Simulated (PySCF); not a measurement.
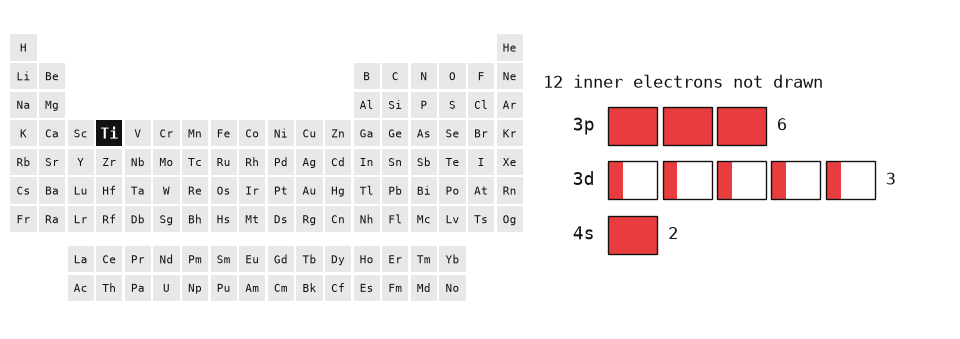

Left, the place of titanium in the periodic table; right, the outer shells of the nominal configuration: a box for each of the 2l + 1 orbitals, shaded by the share of the shell that is filled, with the electron count at the right.

Run report: Ti⁻, atomic calculation

System: Ti⁻, configuration 1s2 2s2 2p6 3s2 3p6 3d3 4s2, multiplicity 4.
Method: unrestricted HF, aug-cc-pVDZ, non-relativistic, point nucleus (PySCF).

Input:
```python
from pyscf import gto, scf, dft, mp, cc
import basis_set_exchange as bse
mol = gto.M(atom="Ti 0 0 0", charge=-1, spin=3, symmetry="D2h",
            basis=gto.basis.parse(bse.get_basis("aug-cc-pVDZ", elements=["Ti"], fmt="nwchem")))
mf = scf.UHF(mol)
mf.irrep_nelec = {'Ag': (4, 4), 'B1g': (1, 0), 'B2g': (1, 0), 'B3g': (1, 0), 'B1u': (2, 2), 'B2u': (2, 2), 'B3u': (2, 2)}
mf.kernel()
```

The script is an equivalent of what the driver set up; the driver started from orbitals of its own, so the log can be shorter than this script's would be, and it computed the properties (radii, ⟨L²⟩, response) afterwards. It held the occupations shell by shell, which the script's counts by irreducible representation don't always enforce.

Output (extracts):
```
damping factor = 0
level_shift factor = 0
DIIS = <class 'pyscf.scf.diis.CDIIS'>
diis_start_cycle = 1
diis_space = 10
diis_damp = 0
SCF conv_tol = 1e-09
SCF conv_tol_grad = None
number electrons alpha = 13  beta = 10
cycle= 1 E= -848.381264199297  delta_E= -0.00387  |g|= 0.0167  |ddm|= 0.0495
cycle= 2 E= -848.381371746475  delta_E= -0.000108  |g|= 0.00296  |ddm|= 0.00923
cycle= 3 E= -848.381375884896  delta_E= -4.14e-06  |g|= 0.000286  |ddm|= 0.00881
cycle= 4 E= -848.381376064405  delta_E= -1.8e-07  |g|= 0.000163  |ddm|= 0.00268
cycle= 5 E= -848.381376131167  delta_E= -6.68e-08  |g|= 2.07e-05  |ddm|= 0.00237
cycle= 6 E= -848.381376133571  delta_E= -2.4e-09  |g|= 3.89e-06  |ddm|= 0.000775
cycle= 7 E= -848.381376133678  delta_E= -1.07e-10  |g|= 1.48e-06  |ddm|= 0.000169
converged SCF energy = -848.381376133678  <S^2> = 4.1309465  2S+1 = 4.1861421
```

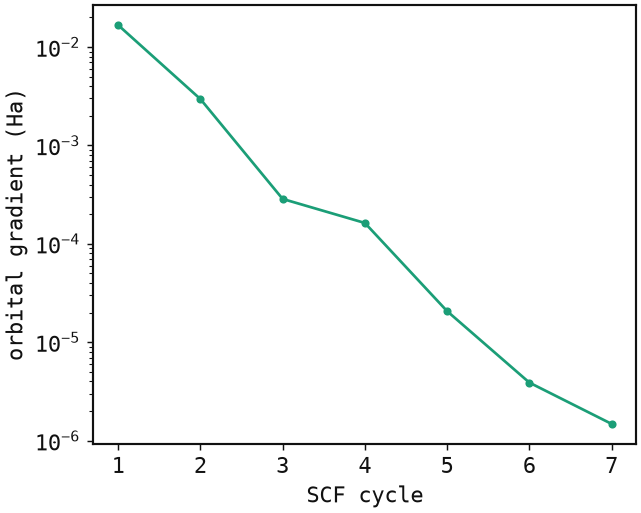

Convergence: orbital gradient against the SCF cycle. The residual falls at every step. It goes from 0.017 to 1.5×10⁻⁶ in 7 steps.

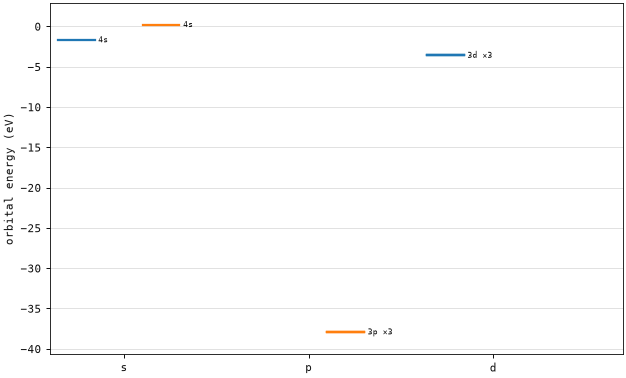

Orbital energies of the mean field, from the top down to −38.0 eV, by angular momentum, α spin at the left of each column and β at the right; ×n counts the orbitals under one label. The highest filled orbital is 4s β at 0.181 eV, the lowest empty one p β at 2.67 eV. A filled level above zero isn't a property of the atom (see the remarks).

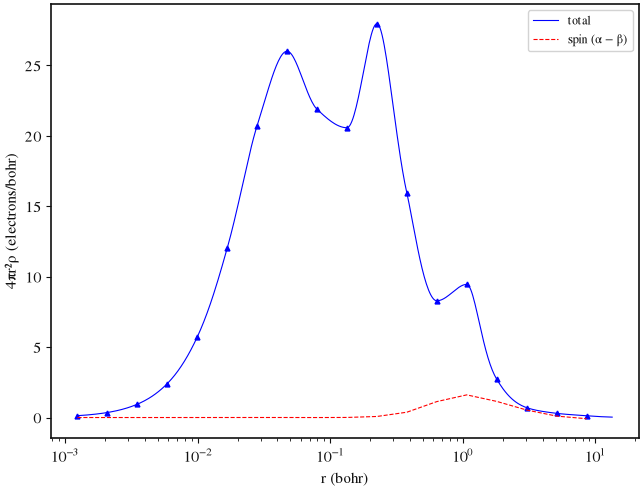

Spherically averaged radial density 4πr²ρ of the mean field and its spin part; markers are the stored points, which are sparse, and the line is a monotone interpolation between them. The largest stored value is 28.0 electrons/bohr at r = 0.23 bohr. Root-mean-square radii of the shells: 2p 0.321, 2s 0.353, 3s 1.10, 3p 1.20, 3d 2.03, 4s 6.91 bohr. That of 4s is set by the basis, since the level lies above zero.

Summary:

- outcome: converged; a filled orbital lies above zero
- total energy: −848.381376 hartree
- kinetic energy: 848.534965 hartree
- −E/T (1 by the virial theorem at the basis-set limit): 0.9998
- ⟨S²⟩: 4.131
- ⟨L²⟩: 12.03
- SCF iterations: 7
- hardware: 1 CPU thread, shared host
- CPU time: 0.52 s (integrals apart)

Notes:

The highest filled orbital (4s, 0.181 eV) lies above zero. Hartree–Fock in this basis doesn't bind the extra electron, and only the finite basis holds it.
